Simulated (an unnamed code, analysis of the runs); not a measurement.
# A homologous series of junctions, from chain of 1 furan ring with thiolate ends, between Au (111) faces with adatoms, part 2 of 4

How fast does the conductance fall as the molecule grows?

unnamed code; DFT PBE, plane waves, PAW; relaxation of a junction, electrodes held but for their tips (the session's first sound run).

So far. Step 2 (Relaxation of the scattering region, 83 atoms, molecule …): The largest force component on a free atom ends at 0.031 eV/Å, under the limit of 0.05. The apex atoms end 7.51 Å apart, and their nearest bridge atoms lie at 2.35 Å (Au–S) and 2.32 Å (Au–S).

## Step 3: Transmission, 83 atoms, molecule oligofuran 1, thiolate ends, units 1

This step: DFT PBE, plane waves, PAW; transmission of a junction between electrodes (unnamed code).

The cell is now read as a scatterer between two semi-infinite leads, named by two sites one period apart. The scattering states in its self-consistent potential are matched to the leads' states at each energy. A mesh across the current samples the surface zone of the faces.

The input, input.yaml:

```yaml
crystal:
  lattice:
    - [8.8246926292, 0.0, 0.0]
    - [4.4123463146, 7.6424079975, 0.0]
    - [0.0, 0.0, 28.6243298305]
  atoms:
    - { symbol: Au, position: [0.722222222, 0.722222222, 0.0] }
    - { symbol: Au, position: [0.722222222, 0.055555556, 0.0] }
    - { symbol: Au, position: [0.722222222, 0.388888889, 0.0] }
    - { symbol: Au, position: [0.055555556, 0.722222222, 0.0] }
    - { symbol: Au, position: [0.055555556, 0.055555556, 0.0] }
    - { symbol: Au, position: [0.055555556, 0.388888889, 0.0] }
    - { symbol: Au, position: [0.388888889, 0.722222222, 0.0] }
    - { symbol: Au, position: [0.388888889, 0.055555556, 0.0] }
    - { symbol: Au, position: [0.388888889, 0.388888889, 0.0] }
    - { symbol: Au, position: [0.833333333, 0.833333333, 0.083906842] }
    - { symbol: Au, position: [0.833333333, 0.166666667, 0.083906842] }
    - { symbol: Au, position: [0.833333333, 0.5, 0.083906842] }
    - { symbol: Au, position: [0.166666667, 0.833333333, 0.083906842] }
    - { symbol: Au, position: [0.166666667, 0.166666667, 0.083906842] }
    - { symbol: Au, position: [0.166666667, 0.5, 0.083906842] }
    - { symbol: Au, position: [0.5, 0.833333333, 0.083906842] }
    - { symbol: Au, position: [0.5, 0.166666667, 0.083906842] }
    - { symbol: Au, position: [0.5, 0.5, 0.083906842] }
    - { symbol: Au, position: [0.944444444, 0.944444444, 0.167813684] }
    - { symbol: Au, position: [0.944444444, 0.277777778, 0.167813684] }
    - { symbol: Au, position: [0.944444444, 0.611111111, 0.167813684] }
    - { symbol: Au, position: [0.277777778, 0.944444444, 0.167813684] }
    - { symbol: Au, position: [0.277777778, 0.277777778, 0.167813684] }
    - { symbol: Au, position: [0.277777778, 0.611111111, 0.167813684] }
    - { symbol: Au, position: [0.611111111, 0.944444444, 0.167813684] }
    - { symbol: Au, position: [0.611111111, 0.277777778, 0.167813684] }
    - { symbol: Au, position: [0.611111111, 0.611111111, 0.167813684] }
    - { symbol: Au, position: [0.055555556, 0.055555556, 0.251720526] }
    - { symbol: Au, position: [0.055555556, 0.388888889, 0.251720526] }
    - { symbol: Au, position: [0.055555556, 0.722222222, 0.251720526] }
    - { symbol: Au, position: [0.388888889, 0.055555556, 0.251720526] }
    - { symbol: Au, position: [0.388888889, 0.388888889, 0.251720526] }
    - { symbol: Au, position: [0.388888889, 0.722222222, 0.251720526] }
    - { symbol: Au, position: [0.722222222, 0.055555556, 0.251720526] }
    - { symbol: Au, position: [0.722222222, 0.388888889, 0.251720526] }
    - { symbol: Au, position: [0.722222222, 0.722222222, 0.251720526] }
    - { symbol: Au, position: [0.4971828757, 0.4953626622, 0.3269570085] }
    - { symbol: S, position: [0.2483193142, 0.5524634359, 0.3705812578] }
    - { symbol: C, position: [0.2705283178, 0.6223174602, 0.4236728002] }
    - { symbol: C, position: [0.146906051, 0.7384079552, 0.4558084696] }
    - { symbol: C, position: [0.2389332801, 0.7368849949, 0.4955441655] }
    - { symbol: C, position: [0.4170265898, 0.6201971953, 0.4868149072] }
    - { symbol: O, position: [0.4354096849, 0.5519883743, 0.4426776788] }
    - { symbol: S, position: [0.603305079, 0.550347248, 0.5184445829] }
    - { symbol: H, position: [0.0069233119, 0.813671008, 0.4496826809] }
    - { symbol: H, position: [0.1873258138, 0.8103307869, 0.5276623539] }
    - { symbol: Au, position: [0.5100985087, 0.4975901929, 0.5891574199] }
    - { symbol: Au, position: [0.277777778, 0.277777778, 0.664372632] }
    - { symbol: Au, position: [0.277777778, 0.611111111, 0.664372632] }
    - { symbol: Au, position: [0.277777778, 0.944444444, 0.664372632] }
    - { symbol: Au, position: [0.611111111, 0.277777778, 0.664372632] }
    - { symbol: Au, position: [0.611111111, 0.611111111, 0.664372632] }
    - { symbol: Au, position: [0.611111111, 0.944444444, 0.664372632] }
    - { symbol: Au, position: [0.944444444, 0.277777778, 0.664372632] }
    - { symbol: Au, position: [0.944444444, 0.611111111, 0.664372632] }
    - { symbol: Au, position: [0.944444444, 0.944444444, 0.664372632] }
    - { symbol: Au, position: [0.388888889, 0.388888889, 0.748279474] }
    - { symbol: Au, position: [0.388888889, 0.722222222, 0.748279474] }
    - { symbol: Au, position: [0.388888889, 0.055555556, 0.748279474] }
    - { symbol: Au, position: [0.722222222, 0.388888889, 0.748279474] }
    - { symbol: Au, position: [0.722222222, 0.722222222, 0.748279474] }
    - { symbol: Au, position: [0.722222222, 0.055555556, 0.748279474] }
    - { symbol: Au, position: [0.055555556, 0.388888889, 0.748279474] }
    - { symbol: Au, position: [0.055555556, 0.722222222, 0.748279474] }
    - { symbol: Au, position: [0.055555556, 0.055555556, 0.748279474] }
    - { symbol: Au, position: [0.5, 0.5, 0.832186316] }
    - { symbol: Au, position: [0.5, 0.833333333, 0.832186316] }
    - { symbol: Au, position: [0.5, 0.166666667, 0.832186316] }
    - { symbol: Au, position: [0.833333333, 0.5, 0.832186316] }
    - { symbol: Au, position: [0.833333333, 0.833333333, 0.832186316] }
    - { symbol: Au, position: [0.833333333, 0.166666667, 0.832186316] }
    - { symbol: Au, position: [0.166666667, 0.5, 0.832186316] }
    - { symbol: Au, position: [0.166666667, 0.833333333, 0.832186316] }
    - { symbol: Au, position: [0.166666667, 0.166666667, 0.832186316] }
    - { symbol: Au, position: [0.611111111, 0.611111111, 0.916093158] }
    - { symbol: Au, position: [0.611111111, 0.944444444, 0.916093158] }
    - { symbol: Au, position: [0.611111111, 0.277777778, 0.916093158] }
    - { symbol: Au, position: [0.944444444, 0.611111111, 0.916093158] }
    - { symbol: Au, position: [0.944444444, 0.944444444, 0.916093158] }
    - { symbol: Au, position: [0.944444444, 0.277777778, 0.916093158] }
    - { symbol: Au, position: [0.277777778, 0.611111111, 0.916093158] }
    - { symbol: Au, position: [0.277777778, 0.944444444, 0.916093158] }
    - { symbol: Au, position: [0.277777778, 0.277777778, 0.916093158] }
kpoints:
  mp_grid: { grid: [4, 4, 1] }
scf:
  occupations: { method: fermi_dirac, width: 0.1 }
hamiltonian:
  xc: pbe
output:
  transmission: { leads: [[74, 0]], e_range: [-0.7, 0.7], de: 0.035, kmesh: [4, 4] }
  dos: { projected: true, e_range: [-5, 4] }
  write_potential: true
  write_density: true
  volumetric_format: npy
```

On the command line:

```sh
$ dft run input.yaml --threads 16 --pin off --max-ram 61440MiB --backend cuda --events-out ev --progress --plain --runs-dir out --max-vram 78GiB
```

Numbers of over 12 decimals in the logs are rounded to 6 here.

Log:

```text
[...]
Crystal: 83 atoms, lattice volume = 1930.479 Å³
Basis set: ecut = 420 eV, 37781 PW (Γ)
Bands: 866, of which v1, the nominal top of the filled ones, is band 721 counted from 1 (720 counted from 0)
Symmetry: 1 space group operations
[...]
k-points: 10 of 16 (time reversal used)
[...]
SCF iter   1: F=—  HF=-976449.512198 eV  |F-HF|=—  |Δ(HF+E_count)|=         —  Δρ=5.29e-3  dr2=2.32e1  ethr=1.77e-3  ⟨swp⟩=6.0  Hψ=32905  notcnv=0  defer=401
[...]
SCF iter   6: F=—  HF=-976449.057877 eV  |F-HF|=—  |Δ(HF+E_count)|=   2.66e-3  Δρ=5.36e-5  dr2=2.08e-4  ethr=1.24e-7  ⟨swp⟩=2.0  Hψ=11870  notcnv=0  defer=959
[...]
SCF iter   9: F=—  HF=-976449.075896 eV  |F-HF|=—  |Δ(HF+E_count)|=   1.38e-6  Δρ=4.91e-6  dr2=1.21e-6  ethr=6.22e-10  ⟨swp⟩=2.0  Hψ=11908  notcnv=0  defer=959
[...]
SCF iter  11: F=-976449.075896 eV  HF=-976449.075896 eV  |F-HF|=1.70e-8  |Δ(HF+E_count)|=   1.42e-8  Δρ=7.16e-7  dr2=2.67e-8  ethr=6.93e-12  ⟨swp⟩=13.1  Hψ=36938  notcnv=0
SCF 1 converged in 11 iterations: F = -976449.075896 eV  dr2 = 2.67e-8
[...]
transmission: 45 of 450 steps passed
transmission: 96 of 450 steps passed
transmission: 144 of 450 steps passed
[...]
SCF converged after 11 iterations
[...]
--- Transmission ---
  basis      : 595 plane waves across, 45 finite elements along
  points     : 10, standing for a mesh of 4 x 4
  on the GPU : 10 of these points
  filling    : by the input's occupations and mesh, since the crystals that have channels conduct as metals do. If one of these is a semiconductor, that mesh has misplaced its level
  energies   : 41 from -0.700000 to 0.700000 eV about the Fermi level, 0.035000 eV apart; the leads are filled to 0.000000 eV, and channels, transmission and decay are at 0.000000 eV
  crystal 0  : Au9, at the sites [74, 0], period 2.4018 Å, over 19.21 Å; its Hamiltonian steps by up to 24.3 meV
    offset         : up to 0.0000 Å between an atom of the period and one for which it stands
    filled         : 4.4 meV over the level at which it is neutral
    channels       : 7.687500e0 a spin
    conductance    : 8.8247e14 S/m² at 300 K; may be off by some 0.0 % by where its bands' edges are placed, 11.4 % from the k-mesh, 0.0 % from the distance to neutral
  junction   : crystal 0 to crystal 0, -0.50 to 25.72 Å
    transmission   : 8.945115e-1 a spin
    conductance    : 9.8627e13 S/m² at 300 K (8.8593e13 on every other point, 9.8387e13 on every other energy)
    error estimate : 0.2 % from the energy spacing and 0.9 % from band edges of the leads and from resonances (wavevectors taken as independent; lower de), 19.5 % from the k-mesh, 14.2 % from the steps of its leads' Hamiltonians or their offsets (lay more layers), 0.8 % from the distance to neutral
    resistance     : 9.0067e-3 Ω µm² beyond half of each lead's own
```

Wall time 2.7 min (1 × NVIDIA GB200 with 16 threads of Arm Neoverse V2, shared host); peak memory 17 GiB; 20 min of CPU time.

Numbers from this step:

```
energy at zero smearing                                      : -976448.5626 eV
transmission at the Fermi level (a spin, zone mean)          : 0.8945
potential step in the lower lead                             : 24.3 meV
conductance of the junction                                  : 0.8585 G₀
conductance of the bulk lead, a 3×3 cell, mean over the mesh : 7.681 G₀
channels of the bulk lead, one spin, mean over the mesh      : 7.688
```

The transmission, one spin by energy, zero at the Fermi level:

| energy (eV) | transmission, one spin |
| --- | --- |
| -0.700 | 0.0817 |
| -0.595 | 0.0999 |
| -0.490 | 0.143 |
| -0.385 | 0.244 |
| -0.280 | 0.368 |
| -0.175 | 0.615 |
| -0.070 | 0.924 |
| -0.035 | 0.942 |
| 0.000 | 0.894 |
| 0.070 | 0.7 |
| 0.175 | 0.406 |
| 0.280 | 0.395 |
| 0.315 | 0.456 |
| 0.385 | 0.285 |
| 0.490 | 0.0891 |
| 0.595 | 0.0593 |
| 0.700 | 0.0451 |

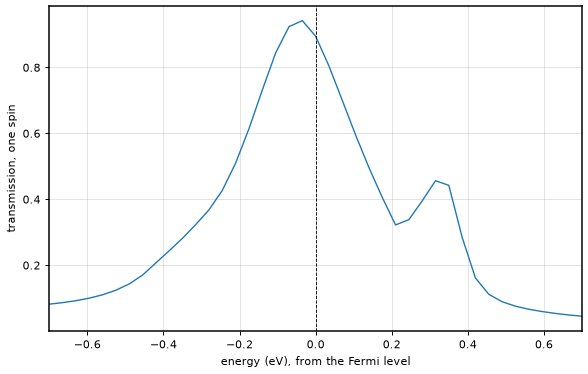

Transmission, one spin, plotted against energy.

Open channels of the lead, one spin against energy, zero at the Fermi level:

| energy (eV) | open channels of the lead, one spin |
| --- | --- |
| -0.700 | 5.81 |
| -0.595 | 5.81 |
| -0.490 | 5.81 |
| -0.385 | 6.56 |
| -0.280 | 7.69 |
| -0.175 | 7.69 |
| -0.070 | 7.69 |
| 0.000 | 7.69 |
| 0.070 | 7.56 |
| 0.175 | 7.69 |
| 0.280 | 7.31 |
| 0.385 | 7.31 |
| 0.490 | 7.31 |
| 0.595 | 7.31 |
| 0.700 | 7.31 |

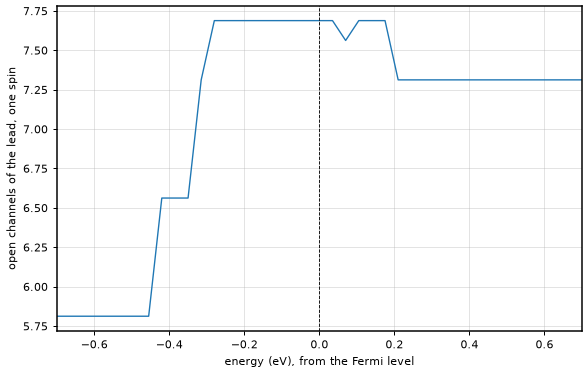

Open channels of the lead, one spin against energy.

The planar mean of the electrostatic potential energy, less the Fermi level oscillates, so the rows of the table below give means over windows of 2.46 Å about each position, cut where the curve ends. Its maxima inside the range that stand out by 2 % of the span (Å: eV): 1.3: 0.511, 3.6: 0.921, 6.0: 0.929, 8.6: 3.01, 11.5: 4.21, 13.4: 3.03, 16.0: 4.14, 20.3: 0.887, 22.5: 0.697, 24.9: 0.605, 27.4: 0.914. Its minima: 2.4: -16.2, 4.9: -16.0, 7.3: -15.8, 9.2: 2.58, 12.8: 2.07, 14.2: 1.72, 18.9: -15.9, 21.5: -16.2, 23.9: -16.2, 26.2: -16.2.

The planar mean of the electrostatic potential energy, less the Fermi level by z; means over each step:

| z (Å) | planar mean of the electrostatic potential energy, less the Fermi level (eV) |
| --- | --- |
| 1.23 | -8.02 |
| 3.69 | -8.03 |
| 6.15 | -7.93 |
| 8.61 | -0.883 |
| 11.07 | 3.41 |
| 13.53 | 2.36 |
| 15.99 | 3.24 |
| 18.45 | -6.26 |
| 20.91 | -7.71 |
| 23.37 | -7.71 |
| 25.83 | -7.79 |
| 28.29 | -5.16 |

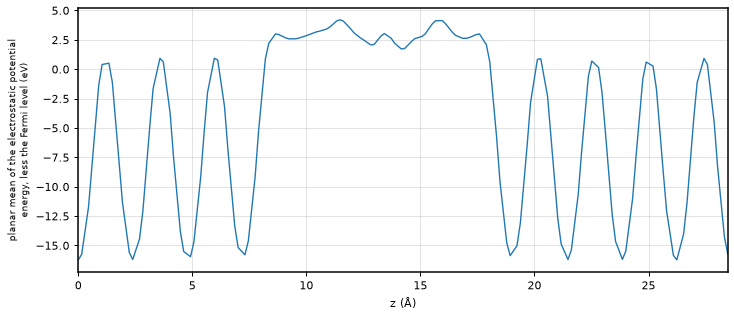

Planar mean of the electrostatic potential energy, less the Fermi level, plotted against z.

By hand: the program gives 9.8627 × 10^13 S/m² over the cell's cross-section of 67.44 Å² = 6.744 × 10^-19 m², so one cell conducts 6.652 × 10^-5 S. Divided by G0 = 2e²/h = 7.748 × 10^-5 S this is 0.858 G0, a resistance of 15.0 kΩ.

The conductance is 0.858 G₀. The value hangs on where a semilocal functional puts the molecule's levels, which is known only roughly. The lead's Hamiltonian steps by 24.3 meV, which the program lets pass, though it counts in the error estimate. The largest term of the program's error estimate is 20 %, from the k-mesh.

## Step 4: Landauer integrals, 83 atoms

This step: Landauer integrals over the computed T(E), interpolated linearly between its energies (analysis of the runs above).

Conductance and thermopower are moments of T(E) over the thermal window; sliding the window along E stands for a gate that leaves T(E) rigid.

Numbers from this step:

```yaml
conductance_at_300_k_interpolated_from_t_e: 0.8559 G₀
thermopower_at_300_k: 12.06 μV/K
lorenz_number_over_l0: 0.8820
```

T(E) held rigid; rough near sharp steps of T(E). The conductance at 300 K by shift of the leads' level:

| shift of the leads' level (eV) | conductance at 300 K (G₀) |
| --- | --- |
| -0.350 | 0.285 |
| -0.300 | 0.351 |
| -0.250 | 0.436 |
| -0.200 | 0.554 |
| -0.150 | 0.695 |
| -0.100 | 0.824 |
| -0.050 | 0.888 |
| 0.000 | 0.856 |
| 0.050 | 0.749 |
| 0.100 | 0.613 |
| 0.150 | 0.483 |
| 0.200 | 0.391 |
| 0.250 | 0.374 |
| 0.300 | 0.399 |
| 0.350 | 0.367 |

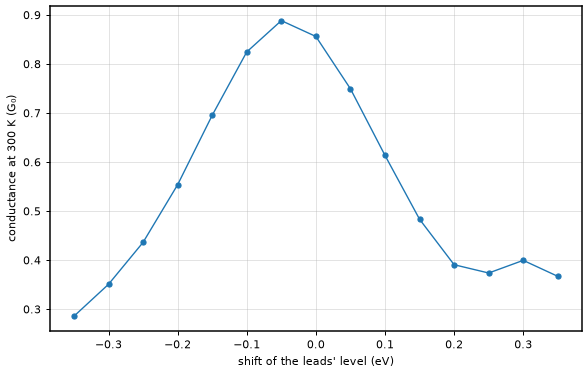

Conductance at 300 K against shift of the leads' level.

T(E) held rigid; rough near sharp steps of T(E). Thermopower at 300 K against shift of the leads' level:

| shift of the leads' level (eV) | thermopower at 300 K (μV/K) |
| --- | --- |
| -0.350 | -31.0 |
| -0.300 | -31.3 |
| -0.250 | -33.9 |
| -0.200 | -34.2 |
| -0.150 | -28.6 |
| -0.100 | -17.3 |
| -0.050 | -2.59 |
| 0.000 | 12.1 |
| 0.050 | 23.7 |
| 0.100 | 31.6 |
| 0.150 | 34.0 |
| 0.200 | 21.3 |
| 0.250 | -2.54 |
| 0.300 | -0.0884 |
| 0.350 | 30.9 |

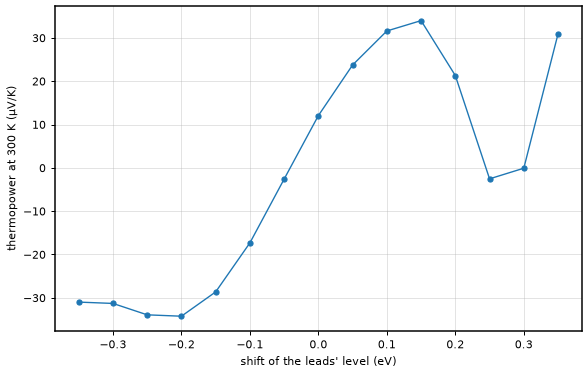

Thermopower at 300 K, plotted against shift of the leads' level.

The two levels move by half the bias each and T(E) is held rigid. The current from the zero-bias T(E) by bias:

| bias (V) | current from the zero-bias T(E) (μA) |
| --- | --- |
| 0.000 | 0 |
| 0.100 | 6.53 |
| 0.200 | 12.5 |
| 0.300 | 17.6 |
| 0.400 | 21.7 |
| 0.500 | 25.1 |
| 0.600 | 28.1 |
| 0.700 | 30.8 |
| 0.800 | 33.0 |

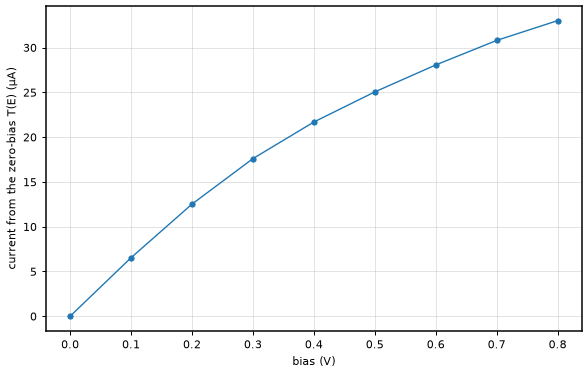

Current from the zero-bias T(E) against bias.

By hand, Mott's formula: S = −(π²k²T/3e) d ln T/dE, and π²k²T/3e = 7.33 μV/K × eV at 300 K. The computed T is 0.924 at -0.070 eV and 0.7 at +0.070 eV, so d ln T/dE ≈ -1.98 per eV and S ≈ 14.5 μV/K, against 12.1 from the integrals.

The thermopower is 12.1 μV/K. The Lorenz ratio is 0.88, where the Wiedemann-Franz law gives 1. These values rest on a semilocal level alignment and on the mesh across the current. Moving the level by up to 0.1 eV either way gives -17 to 32 μV/K.

(Continued in part 3 of 4.)

[Logs are printed without paths, hosts, clocks, repeated set-up lines and the standing remarks that a program may print on its own settings, such as how far it seeks lower states.]

[Hosts, paths, dates, database ids (printed as entryN), source tags and the programs' standing remarks are cut or masked in the printed files.]
